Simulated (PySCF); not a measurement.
# FeI3: ligand-field states

What do calculations give for the ligand-field states of FeI3?

Programs: PySCF 2.14.0, with routines of our own; each step states its level. All values are computed. Atoms count from 0.

## Step 1: The system as given

4 atoms, charge 0, states of the metal's open shell are computed; geometry from: model geometry, bond lengths from ionic radii.

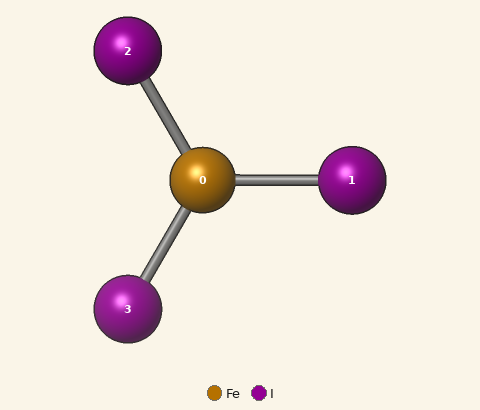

The starting geometry (iron orange, iodine purple); sticks join atoms by distance alone.

## Step 2: Ligand-field states: state-averaged CASSCF

The job: settings as JSON, then the geometry in Å.

```
{"job": {"kind": "lf", "basis": {"metal": "x2c-TZVPall", "ligand": "x2c-SVPall"}, "nevpt": true}, "charge": 0, "metal": "Fe", "open_shell": "d5"}
Fe     0.000000     0.000000     0.000000
I      2.525000     0.000000     0.000000
I     -1.262500     2.186714     0.000000
I     -1.262500    -2.186714     0.000000
```

Level: state-averaged CASSCF of the metal d shell, SC-NEVPT2 on the averaged canonical orbitals, state-interaction spin-orbit coupling.

Run with:

```
$ OMP_NUM_THREADS=1 python lf_run.py task.json out
```

One launch serves the whole session: the jobs run in the order shown.

The log of the run:

```text
basis functions 156, electrons 185, active (5e, 5o)
stage 1: DIIS on the effective Fock matrix, level shift 0.30
cycle   1  E = -22599.0626441751  dE = -2.260e+04  max|g| = 3.437e+00
cycle   2  E = -22603.0666935691  dE = -4.004e+00  max|g| = 2.482e+00
cycle   3  E = -22601.1115191635  dE =  1.955e+00  max|g| = 3.059e+00
cycle   4  E = -22606.1080329004  dE = -4.997e+00  max|g| = 1.176e+00
cycle   5  E = -22605.8935956650  dE =  2.144e-01  max|g| = 1.082e+00
cycle   6  E = -22605.4928862846  dE =  4.007e-01  max|g| = 1.338e+00
cycle   7  E = -22605.2876039417  dE =  2.053e-01  max|g| = 1.459e+00
cycle   8  E = -22605.5683606973  dE = -2.808e-01  max|g| = 1.380e+00
cycle   9  E = -22606.3682459573  dE = -7.999e-01  max|g| = 9.415e-01
cycle  10  E = -22607.2563605881  dE = -8.881e-01  max|g| = 3.228e-01
cycle  11  E = -22607.3528333297  dE = -9.647e-02  max|g| = 3.293e-01
cycle  12  E = -22607.3293121672  dE =  2.352e-02  max|g| = 3.727e-01
cycle  13  E = -22607.3123001162  dE =  1.701e-02  max|g| = 3.815e-01
cycle  14  E = -22607.2962798946  dE =  1.602e-02  max|g| = 1.696e-01
cycle  15  E = -22607.2602951287  dE =  3.598e-02  max|g| = 1.473e-01
stage 2: quasi-Newton rotations from the point of smallest gradient
cycle  17  E = -22607.4072298357  dE = -1.469e-01  max|g| = 1.554e-01
cycle  19  E = -22607.4468168637  dE = -3.959e-02  max|g| = 5.967e-02
cycle  21  E = -22607.4668881575  dE = -2.007e-02  max|g| = 4.036e-02
cycle  22  E = -22607.4791402776  dE = -1.225e-02  max|g| = 6.069e-02
cycle  25  E = -22607.4829004929  dE = -3.760e-03  max|g| = 1.813e-02
cycle  26  E = -22607.4840823140  dE = -1.182e-03  max|g| = 8.096e-03
cycle  27  E = -22607.4844280486  dE = -3.457e-04  max|g| = 3.588e-03
cycle  28  E = -22607.4845059290  dE = -7.788e-05  max|g| = 1.549e-03
cycle  29  E = -22607.4845161430  dE = -1.021e-05  max|g| = 5.721e-04
cycle  30  E = -22607.4845179087  dE = -1.766e-06  max|g| = 3.285e-04
cycle  31  E = -22607.4845182076  dE = -2.989e-07  max|g| = 1.161e-04
cycle  32  E = -22607.4845182550  dE = -4.738e-08  max|g| = 2.699e-05
cycle  33  E = -22607.4845182590  dE = -3.969e-09  max|g| = 1.112e-05
cycle  34  E = -22607.4845182598  dE = -8.367e-10  max|g| = 5.277e-06
converged average energy = -22607.4845182598

 mult deg   label        CASSCF/cm-1   NEVPT2/cm-1
   6   1   6A1'                0.0           0.0
   4   1   4A2''           26908.6       19954.6
   4   2   4E'             27858.9       20153.4
   4   1   4A1''           27277.4       20265.1
   4   2   4E''            28448.6       21319.6
   4   2   4E'             28385.0       24852.3
   4   2   4E''            31453.3       25777.2
   4   1   4A1'            30330.8       27954.3
   4   1   4A2'            33053.1       28045.1
   4   2   4E'             35395.5       29036.1
   4   1   4A1'            36283.7       31273.3
   2   1   2A1''           44849.1       33860.5
   2   1   2A2''           44960.7       33982.6
   2   1   2A1'            40969.9       34582.2
   2   2   2E''            40983.2       35175.3
   2   2   2E''            46074.8       35304.2
   2   1   2A2''           41004.8       35477.4
   2   2   2E'             40915.3       35682.9
   2   1   2A1''           40959.2       35714.1
   2   2   2E'             46687.5       35964.1
   2   2   2E'             41424.9       36061.0
   2   1   2A2'            46794.8       36329.4
   2   2   2E'             45705.1       36851.1
   2   2   2E''            47809.3       37765.1
   2   1   2A1'            47043.4       37946.5
   4   2   4E''            40742.3       38192.5
   2   2   2E'             48113.0       38441.4
   2   2   2E''            42210.4       38485.6
   2   1   2A1'            50505.4       39631.5
   2   1   2A1'            42673.1       39700.0
   2   1   2A2'            42670.2       39702.6
   2   1   2A1''           48461.5       39885.2
   2   1   2A2''           48539.5       39894.8
   2   2   2E''            49194.5       42796.9
   2   1   2A2'            49932.3       43532.2
   4   1   4A2'            50906.9       43553.4
   2   2   2E'             50995.6       45622.1
   2   2   2E''            53049.1       45624.3
   2   1   2A1'            59349.8       46770.6
   4   1   4A2''           52433.2       47731.5
   4   1   4A1''           52646.8       47874.4
   4   2   4E''            53192.4       48353.8
   2   2   2E''            53436.1       48535.6
   2   2   2E'             55772.5       49397.7
   2   1   2A2''           57777.9       53659.7
   2   1   2A1''           58156.7       53745.2
   2   2   2E'             60064.5       53947.7
   4   2   4E'             55511.8       54100.5
   2   2   2E'             58729.8       54626.3
   2   2   2E''            61007.7       55161.4
   2   1   2A2'            62375.7       57452.6
   2   1   2A1''           62308.4       59190.9
   2   1   2A2''           62176.6       59227.1
   2   2   2E'             73744.8       63637.8
   2   2   2E''            78148.7       63814.5
   2   1   2A1'            77954.9       64185.4
   2   2   2E''            73537.2       65539.8
   2   2   2E'             79250.6       68711.5
   2   1   2A2''           79919.7       69437.7
   2   2   2E''            90318.7       69543.3

spin-orbit levels / cm-1
      0.00  x2  6A1' 1.00
      7.44  x2  6A1' 1.00
     11.16  x2  6A1' 1.00
  19879.78  x2  4A2'' 0.77 4E' 0.22
  19885.43  x2  4A2'' 0.84 4A1'' 0.08 4E' 0.08
  20112.38  x2  4E' 0.76 4A1'' 0.23
  20129.66  x2  4E' 0.76 4A1'' 0.21
  20136.56  x2  4E' 0.99
  20226.80  x2  4E' 0.78 4A2'' 0.19
  20324.17  x2  4A1'' 0.73 4E' 0.23 4A2'' 0.03
  20345.44  x2  4A1'' 0.71 4E' 0.15 4A2'' 0.14
  21211.46  x2  4E'' 1.00
  21306.81  x2  4E'' 0.99
  21379.31  x2  4E'' 0.98
  21431.51  x2  4E'' 0.99
  24832.03  x2  4E' 1.00
  24855.14  x2  4E' 1.00
  24855.32  x2  4E' 1.00
  24862.62  x2  4E' 1.00
  25612.69  x2  4E'' 1.00
  25712.85  x2  4E'' 0.99
  25816.52  x2  4E'' 0.98
  25928.06  x2  4E'' 0.99
  27869.72  x2  4A1' 0.68 4A2' 0.32
  27953.35  x2  4A1' 0.89 4A2' 0.11
  28072.84  x2  4A2' 0.88 4A1' 0.11
  28109.19  x2  4A2' 0.67 4A1' 0.32
  29038.49  x2  4E' 1.00
  29065.67  x2  4E' 0.99
  29066.13  x2  4E' 0.99
```

It took 53 s on 1 thread of Arm Neoverse N1, shared host; peak memory 0.45 GiB.

Key values:

| quantity | value |
| --- | --- |
| spin-orbit constant ζ | 271 cm⁻¹ |

Powder susceptibility:

| T (K) | χT (cm³ K/mol) | μ(eff) |
| --- | --- | --- |
| 2 | 3.592 | 5.36 |
| 5 | 4.044 | 5.69 |
| 10 | 4.275 | 5.85 |
| 20 | 4.356 | 5.90 |
| 30 | 4.372 | 5.91 |
| 50 | 4.381 | 5.92 |
| 75 | 4.383 | 5.92 |
| 100 | 4.384 | 5.92 |
| 150 | 4.385 | 5.92 |
| 200 | 4.385 | 5.92 |
| 250 | 4.385 | 5.92 |
| 300 | 4.385 | 5.92 |

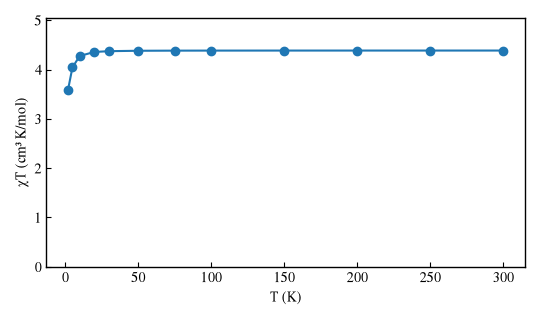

χT against temperature.

## Step 3: Ligand-field states: state-averaged CASSCF (pyramidal angle at 95°)

The job: settings as JSON, then the geometry in Å.

```
{"job": {"kind": "lf", "basis": {"metal": "x2c-TZVPall", "ligand": "x2c-SVPall"}, "nevpt": true, "reuse": true}, "charge": 0, "metal": "Fe", "open_shell": "d5"}
Fe     0.000000     0.000000     0.000000
I      2.515392     0.000000    -0.220068
I     -1.257696     2.178393    -0.220068
I     -1.257696    -2.178393    -0.220068
```

Method: state-averaged CASSCF of the metal d shell, SC-NEVPT2 on the averaged canonical orbitals, state-interaction spin-orbit coupling.

The log of the run:

```text
basis functions 156, electrons 185, active (5e, 5o)
start from the orbitals of the previous structure
stage 1: DIIS on the effective Fock matrix, level shift 0.30
cycle   1  E = -22606.7097202968  dE = -2.261e+04  max|g| = 1.378e+00
cycle   2  E = -22607.2457242333  dE = -5.360e-01  max|g| = 3.134e-01
cycle   3  E = -22607.3228870187  dE = -7.716e-02  max|g| = 4.466e-01
cycle   4  E = -22606.0178684914  dE =  1.305e+00  max|g| = 1.056e+00
cycle   5  E = -22603.6408410193  dE =  2.377e+00  max|g| = 1.803e+00
cycle   6  E = -22602.3424837831  dE =  1.298e+00  max|g| = 2.183e+00
cycle   7  E = -22602.0789157132  dE =  2.636e-01  max|g| = 2.218e+00
cycle   8  E = -22602.1075680738  dE = -2.865e-02  max|g| = 2.405e+00
cycle   9  E = -22602.1660356074  dE = -5.847e-02  max|g| = 2.448e+00
cycle  10  E = -22602.2602080566  dE = -9.417e-02  max|g| = 2.396e+00
cycle  11  E = -22602.3048038360  dE = -4.460e-02  max|g| = 2.358e+00
cycle  12  E = -22602.3597920144  dE = -5.499e-02  max|g| = 2.300e+00
cycle  13  E = -22602.4556568004  dE = -9.586e-02  max|g| = 2.122e+00
cycle  14  E = -22603.6965885228  dE = -1.241e+00  max|g| = 1.804e+00
cycle  15  E = -22606.8503155131  dE = -3.154e+00  max|g| = 2.730e-01
stage 2: quasi-Newton rotations from the point of smallest gradient
cycle  17  E = -22607.0260262870  dE = -1.757e-01  max|g| = 4.997e-01
cycle  18  E = -22607.2043578213  dE = -1.783e-01  max|g| = 3.080e-01
cycle  21  E = -22607.2673334305  dE = -6.298e-02  max|g| = 1.701e-01
cycle  22  E = -22607.4009346097  dE = -1.336e-01  max|g| = 1.322e-01
cycle  23  E = -22607.4648796068  dE = -6.394e-02  max|g| = 6.820e-02
cycle  25  E = -22607.4735999503  dE = -8.720e-03  max|g| = 1.042e-01
cycle  26  E = -22607.4795960093  dE = -5.996e-03  max|g| = 5.566e-02
cycle  27  E = -22607.4830113556  dE = -3.415e-03  max|g| = 5.575e-03
cycle  28  E = -22607.4831975482  dE = -1.862e-04  max|g| = 2.452e-03
cycle  29  E = -22607.4832533331  dE = -5.578e-05  max|g| = 1.096e-03
cycle  30  E = -22607.4832588437  dE = -5.511e-06  max|g| = 5.991e-04
cycle  31  E = -22607.4832605729  dE = -1.729e-06  max|g| = 1.412e-04
cycle  32  E = -22607.4832606479  dE = -7.497e-08  max|g| = 3.588e-05
cycle  33  E = -22607.4832606578  dE = -9.863e-09  max|g| = 1.866e-05
cycle  34  E = -22607.4832606585  dE = -7.167e-10  max|g| = 4.367e-06
converged average energy = -22607.4832606585

 mult deg   label        CASSCF/cm-1   NEVPT2/cm-1
   6   1   6A1                 0.0           0.0
   4   2   4E              27666.8       19717.6
   4   1   4A2             27183.4       19981.7
   4   1   4A1             26907.9       20030.8
   4   2   4E              28561.5       22111.7
   4   2   4E              28347.6       24331.3
   4   2   4E              31491.3       25823.7
   4   1   4A1             30294.0       27898.3
   4   1   4A2             33161.7       28326.7
   4   2   4E              35370.6       29027.0
   4   1   4A1             36218.4       31108.9
   2   1   2A1             40525.1       33368.6
   2   2   2E              40736.7       34579.1
   2   1   2A1             44863.4       34705.5
   2   2   2E              45272.3       35043.0
   2   2   2E              40907.6       35306.2
   2   1   2A2             40880.9       35439.2
   2   1   2A2             45184.9       35611.1
   2   2   2E              46885.8       35907.0
   2   2   2E              41410.2       36084.5
   2   1   2A1             41301.0       36097.9
   2   1   2A2             46828.5       36434.4
   2   2   2E              47853.7       37515.3
   2   2   2E              42031.5       37732.0
   2   1   2A2             42299.3       37892.1
   2   1   2A1             42301.1       37906.8
   2   2   2E              46304.2       37913.5
   4   2   4E              40671.2       38148.1
   2   2   2E              48172.8       38815.8
   2   1   2A1             47617.4       39404.6
   2   1   2A1             50511.8       39698.8
   2   1   2A1             48453.7       39738.5
   2   1   2A2             48377.3       39798.9
   2   2   2E              49150.9       42725.1
   2   1   2A2             49899.7       43555.9
   4   1   4A2             50685.1       43592.7
   2   2   2E              50893.5       45551.8
   2   2   2E              53012.0       45684.3
   2   1   2A1             59230.0       46784.2
   4   1   4A2             52583.3       47503.4
   4   1   4A1             52325.5       47610.2
   4   2   4E              53061.3       48180.8
   2   2   2E              53523.4       48662.8
   2   2   2E              55679.0       49301.3
   2   1   2A1             57699.0       53507.7
   2   2   2E              59882.8       53680.3
   2   1   2A2             58101.3       53714.7
   4   2   4E              55386.1       53885.1
   2   2   2E              58660.1       54601.4
   2   2   2E              60883.3       55005.0
   2   1   2A2             62271.6       57368.2
   2   1   2A2             62071.8       58858.1
   2   1   2A1             62087.1       58884.3
   2   2   2E              73673.3       63761.2
   2   2   2E              78047.9       63883.2
   2   1   2A1             77815.9       64241.8
   2   2   2E              73332.1       65086.7
   2   2   2E              79118.4       68403.1
   2   2   2E              90220.9       69394.8
   2   1   2A2             80207.0       69446.1

spin-orbit levels / cm-1
      0.00  x2  6A1 1.00
      7.15  x2  6A1 1.00
     10.73  x2  6A1 1.00
  19668.68  x2  4E 0.88 4A1 0.11
  19691.81  x2  4E 0.91 4A2 0.09
  19694.38  x2  4E 0.94 4A1 0.05
  19714.26  x2  4E 0.99
  19878.62  x2  4A2 0.62 4A1 0.38
  19994.14  x2  4A2 0.74 4A1 0.15 4E 0.10
  20101.31  x2  4A1 0.73 4A2 0.17 4E 0.10
  20153.40  x2  4A1 0.57 4A2 0.37 4E 0.05
  22008.45  x2  4E 1.00
  22093.38  x2  4E 0.99
  22161.49  x2  4E 0.99
  22213.43  x2  4E 1.00
  24322.46  x2  4E 1.00
  24327.78  x2  4E 1.00
  24338.99  x2  4E 1.00
  24339.50  x2  4E 1.00
  25663.67  x2  4E 1.00
  25760.75  x2  4E 0.99
  25861.45  x2  4E 0.99
  25968.95  x2  4E 0.99
  27867.54  x2  4A1 0.94 4A2 0.05
  27907.50  x2  4A1 0.99
  28339.28  x2  4A2 0.94 4A1 0.05
  28341.65  x2  4A2 0.98
  29032.20  x2  4E 1.00
  29052.51  x2  4E 0.99
  29062.02  x2  4E 0.99
```

It took 45 s on 1 thread of Arm Neoverse N1, shared host; peak memory 0.48 GiB.

Key values:

| quantity | value |
| --- | --- |
| spin-orbit constant ζ | 270 cm⁻¹ |

Powder susceptibility:

| T (K) | χT (cm³ K/mol) | μ(eff) |
| --- | --- | --- |
| 2 | 3.610 | 5.37 |
| 20 | 4.359 | 5.90 |
| 100 | 4.384 | 5.92 |
| 300 | 4.385 | 5.92 |

## Step 4: Ligand-field states: state-averaged CASSCF (pyramidal angle at 100°)

The job: settings as JSON, then the geometry in Å.

```
{"job": {"kind": "lf", "basis": {"metal": "x2c-TZVPall", "ligand": "x2c-SVPall"}, "nevpt": true, "reuse": true}, "charge": 0, "metal": "Fe", "open_shell": "d5"}
Fe     0.000000     0.000000     0.000000
I      2.486640     0.000000    -0.438462
I     -1.243320     2.153493    -0.438462
I     -1.243320    -2.153493    -0.438462
```

With the program's defaults for keys left out, this is: state-averaged CASSCF of the metal d shell, SC-NEVPT2 on the averaged canonical orbitals, state-interaction spin-orbit coupling.

The log of the run:

```text
basis functions 156, electrons 185, active (5e, 5o)
start from the orbitals of the previous structure
stage 1: DIIS on the effective Fock matrix, level shift 0.30
cycle   1  E = -22606.7152224243  dE = -2.261e+04  max|g| = 1.349e+00
cycle   2  E = -22607.2347093154  dE = -5.195e-01  max|g| = 3.035e-01
cycle   3  E = -22607.3536188762  dE = -1.189e-01  max|g| = 3.583e-01
cycle   4  E = -22606.0760052614  dE =  1.278e+00  max|g| = 1.008e+00
cycle   5  E = -22604.0171880744  dE =  2.059e+00  max|g| = 1.721e+00
cycle   6  E = -22602.8952133713  dE =  1.122e+00  max|g| = 2.063e+00
cycle   7  E = -22602.6711888779  dE =  2.240e-01  max|g| = 2.199e+00
cycle   8  E = -22602.5149522439  dE =  1.562e-01  max|g| = 2.291e+00
cycle   9  E = -22602.3825514109  dE =  1.324e-01  max|g| = 2.337e+00
cycle  10  E = -22602.3809642435  dE =  1.587e-03  max|g| = 2.347e+00
cycle  11  E = -22602.3367546360  dE =  4.421e-02  max|g| = 2.351e+00
cycle  12  E = -22602.2928906943  dE =  4.386e-02  max|g| = 2.347e+00
cycle  13  E = -22602.1353816019  dE =  1.575e-01  max|g| = 2.098e+00
cycle  14  E = -22603.8516566825  dE = -1.716e+00  max|g| = 1.668e+00
cycle  15  E = -22606.6870413963  dE = -2.835e+00  max|g| = 4.299e-01
stage 2: quasi-Newton rotations from the point of smallest gradient
cycle  17  E = -22607.3424936652  dE = -1.078e-01  max|g| = 4.658e-01
cycle  18  E = -22607.4232404135  dE = -8.075e-02  max|g| = 1.739e-01
cycle  19  E = -22607.4749944008  dE = -5.175e-02  max|g| = 2.163e-02
cycle  20  E = -22607.4781225109  dE = -3.128e-03  max|g| = 1.101e-02
cycle  21  E = -22607.4792426173  dE = -1.120e-03  max|g| = 8.203e-03
cycle  22  E = -22607.4793918108  dE = -1.492e-04  max|g| = 2.269e-03
cycle  23  E = -22607.4794137589  dE = -2.195e-05  max|g| = 8.046e-04
cycle  24  E = -22607.4794172571  dE = -3.498e-06  max|g| = 5.650e-04
cycle  25  E = -22607.4794183192  dE = -1.062e-06  max|g| = 1.454e-04
cycle  26  E = -22607.4794184202  dE = -1.010e-07  max|g| = 8.798e-05
cycle  27  E = -22607.4794184398  dE = -1.960e-08  max|g| = 2.907e-05
cycle  28  E = -22607.4794184425  dE = -2.743e-09  max|g| = 1.458e-05
cycle  29  E = -22607.4794184431  dE = -5.821e-10  max|g| = 1.119e-05
cycle  30  E = -22607.4794184432  dE = -1.128e-10  max|g| = 3.076e-06
converged average energy = -22607.4794184432

 mult deg   label        CASSCF/cm-1   NEVPT2/cm-1
   6   1   6A1                 0.0           0.0
   4   2   4E              27264.1       18746.5
   4   1   4A2             26915.3       19177.4
   4   1   4A1             26895.3       20246.7
   4   2   4E              28681.8       22496.8
   4   2   4E              28254.8       24241.3
   4   2   4E              31618.4       26013.4
   4   1   4A1             30183.9       27725.7
   4   2   4E              35298.9       29011.4
   4   1   4A2             33469.5       29085.4
   4   1   4A1             36024.3       30582.2
   2   1   2A1             39880.7       30612.9
   2   2   2E              40262.6       32545.7
   2   2   2E              44772.0       34584.6
   2   2   2E              40663.4       34638.2
   2   1   2A2             40647.8       34640.5
   2   1   2A1             44614.4       35189.1
   2   1   2A2             41510.1       35270.4
   2   2   2E              41302.2       35710.5
   2   1   2A1             41617.3       36142.3
   2   2   2E              41583.3       36195.6
   2   1   2A1             41420.3       36327.0
   2   1   2A2             46916.8       36614.7
   2   2   2E              47956.3       37406.4
   2   2   2E              46131.1       37627.7
   2   1   2A2             45849.0       37973.8
   4   2   4E              40458.6       38002.4
   2   2   2E              47390.8       38008.3
   2   2   2E              48387.5       39376.8
   2   1   2A1             48209.5       39466.5
   2   1   2A2             48150.3       39676.3
   2   1   2A1             50543.7       39902.1
   2   1   2A1             48885.9       42239.5
   2   2   2E              49061.3       42580.3
   4   1   4A2             50032.9       43437.4
   2   1   2A2             49797.2       43598.5
   2   2   2E              50626.9       45383.2
   2   2   2E              52911.7       45756.1
   4   1   4A2             52394.6       46607.3
   2   1   2A1             58888.3       46836.7
   4   1   4A1             52019.5       47249.8
   4   2   4E              52686.9       47673.6
   2   2   2E              55399.8       49014.5
   2   2   2E              53739.6       49098.8
   2   2   2E              59377.4       52970.0
   2   1   2A1             57460.0       52977.5
   4   2   4E              55020.4       53232.3
   2   1   2A2             57935.8       53637.9
   2   2   2E              58454.2       54510.5
   2   2   2E              60517.8       54522.4
   2   1   2A2             61956.0       56994.9
   2   1   2A1             61844.0       57941.4
   2   1   2A2             61389.4       57972.2
   2   2   2E              73415.7       63557.6
   2   2   2E              77745.2       64004.0
   2   2   2E              72772.6       64265.5
   2   1   2A1             77386.3       64463.2
   2   2   2E              78732.0       67520.9
   2   1   2A2             79636.9       68667.4
   2   2   2E              89940.3       68981.9

spin-orbit levels / cm-1
      0.00  x2  6A1 1.00
      6.49  x2  6A1 1.00
      9.73  x2  6A1 1.00
  18725.57  x2  4E 0.94 4A2 0.05
  18735.36  x2  4E 0.98
  18739.28  x2  4E 1.00
  18741.25  x2  4E 0.99
  19173.84  x2  4A2 0.97
  19205.89  x2  4A2 0.94 4E 0.05
  20256.60  x2  4A1 0.99
  20259.80  x2  4A1 0.99
  22396.89  x2  4E 1.00
  22478.10  x2  4E 1.00
  22543.72  x2  4E 1.00
  22594.72  x2  4E 1.00
  24232.80  x2  4E 1.00
  24237.34  x2  4E 1.00
  24247.69  x2  4E 1.00
  24251.11  x2  4E 1.00
  25865.11  x2  4E 1.00
  25953.39  x2  4E 0.99
  26047.51  x2  4E 0.99
  26148.16  x2  4E 0.99
  27715.39  x2  4A1 0.99
  27735.41  x2  4A1 1.00
  29011.32  x2  4E 0.97
  29030.74  x2  4E 0.99
  29039.42  x2  4E 0.84 4A2 0.15
  29045.78  x2  4E 0.89 4A2 0.10
  29083.92  x2  4A2 0.84 4E 0.14
```

Run time: 42 s. Hardware: 1 thread of Arm Neoverse N1, shared host; peak memory 0.48 GiB.

From this job:

| quantity | value |
| --- | --- |
| spin-orbit constant ζ | 265 cm⁻¹ |

Powder susceptibility:

| T (K) | χT (cm³ K/mol) | μ(eff) |
| --- | --- | --- |
| 2 | 3.654 | 5.41 |
| 20 | 4.364 | 5.91 |
| 100 | 4.385 | 5.92 |
| 300 | 4.385 | 5.92 |

(Continued in part 2 of 2.)
